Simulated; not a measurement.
**BH3OSi: density, localisation and related maps**

The calculation's input:

```
crystal:
  periodic: [false, false, false]
  atoms:
    - {symbol: B, position_ang: [0.145779, -0.443382, -0.098348]}
    - {symbol: O, position_ang: [0.435977, -1.750649, -0.232869]}
    - {symbol: Si, position_ang: [-0.192293, 1.354463, 0.042257]}
    - {symbol: H, position_ang: [-1.158978, 0.073656, -0.346381]}
    - {symbol: H, position_ang: [-0.135556, -2.371110, 0.225063]}
    - {symbol: H, position_ang: [-0.026041, 0.168647, 1.178234]}
basis:
  gaussian: {orbitals: def2-TZVPP}
hamiltonian: {xc: pbe0, dispersion: d4}
output: {orbitals: {seedname: orbitals}}
```

Launched as:

```sh
dft run in.yaml --threads 2 --pin off --events-out ev --progress --plain --max-ram 4352MiB
```

Geometry: PBE0-D4/def2-TZVP.

The calculation used RKS PBE0-D4/def2-TZVPP.

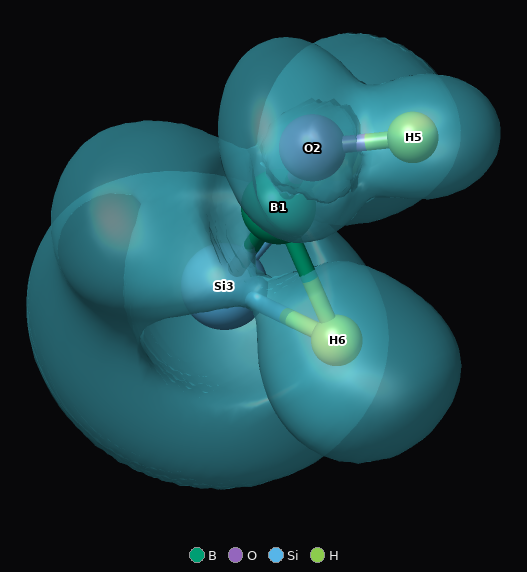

Figure 1. Isosurface of the ELF at 0.75 (cyan), seen at an oblique angle. Only the valence region is drawn (cores and ρ < 0.01 e/Å³ removed).

Q: Where are the electrons localised?

A: At this value the surface marks out one joined region spread over several atoms (H, O), in which their bonds and any lone pairs are merged and one joined region spread over several atoms (H, Si), in which their bonds and any lone pairs are merged. Along the contacts the grid gives the following. B–O (1.35 Å): the ELF peaks at about 0.90 between the atoms: a short, strongly polar bond. Si–B (1.83 Å): the ELF peaks at about 0.75 between the atoms.

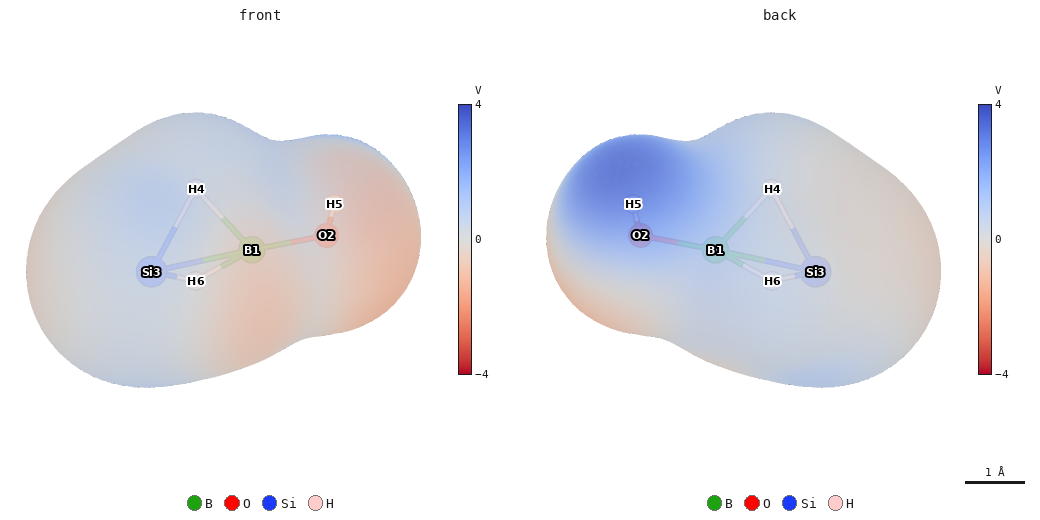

Figure 2. The molecular electrostatic potential painted on the density surface at 0.002 e/bohr³, seen from the front and from behind; the colour scale runs from red (negative) to blue (positive).

Q: Describe the electrostatic potential map.

A: The most negative region (about −1.1 V) lies over O2, the most positive (about +3.1 V) over H5. O2 is a likely acceptor of a hydrogen bond.

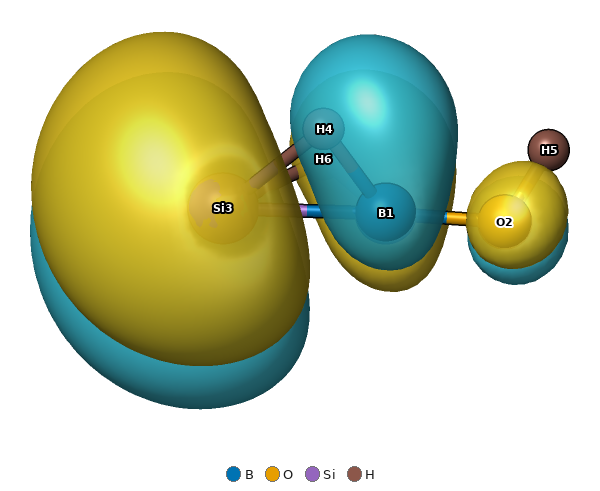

Figure 3. One frontier orbital at ±0.06 Å⁻³ᐟ² (yellow and cyan are the two phases), seen from one side.

Q: Which orbital is it: HOMO or LUMO?

A: The LUMO, at −0.65 eV. Its weight (Hirshfeld) is mainly on Si3 (about 75 %) and B1 (about 10 %).

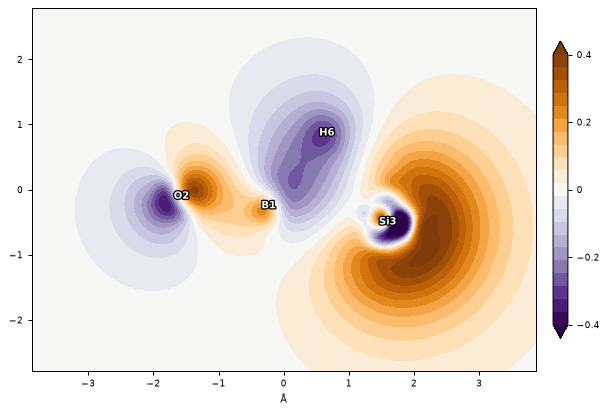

Figure 4. The HOMO−1 on the plane of atoms B1, H6 and Si3 (values in Å⁻³ᐟ²; the overall sign is arbitrary).

Q: What is the character of this orbital?

A: It lies mainly on Si3 (about 75 %), B1 (about 10 %) and O2 (about 5 %). Its energy is −8.43 eV.

Time and hardware: the PBE0-D4/def2-TZVPP run behind this (6 atoms in its input) needed 1.4 s of wall time on 2 threads of Arm Neoverse V1. The host was shared, and the program was a development build.
